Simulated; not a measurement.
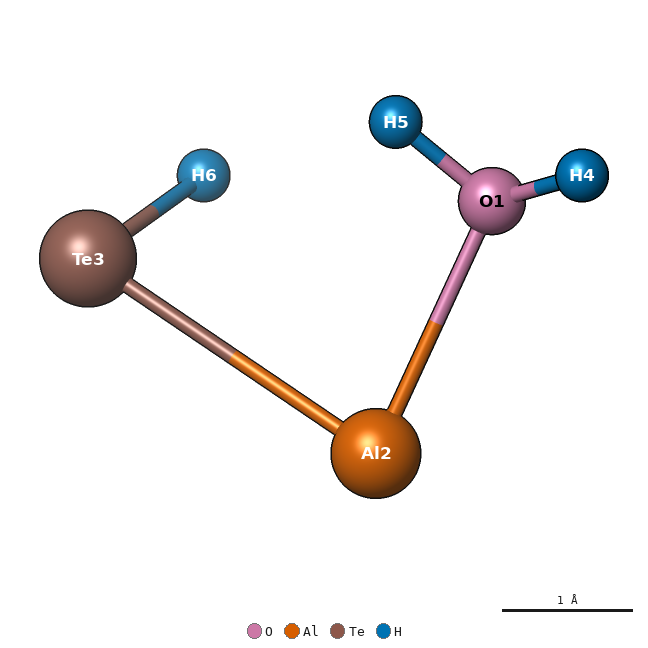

The geometry was computed by an optimisation with PBE0-D4/def2-TZVP. No frequency run is at hand to confirm it as a minimum.

What are the angles Al2–O1–H4, Al2–O1–H5, H4–O1–H5, O1–Al2–Te3, Al2–Te3–H6?

| angle | degrees |
| --- | --- |
| Al2–O1–H4 | 123.6 |
| Al2–O1–H5 | 105.3 |
| H4–O1–H5 | 110.0 |
| O1–Al2–Te3 | 82.1 |
| Al2–Te3–H6 | 86.2 |

Run time: the PBE0-D4/def2-TZVP run behind this (6 atoms in its input) took 60 s of wall time on 2 threads of Arm Neoverse V2. The host was shared with other jobs. The program was a development build.
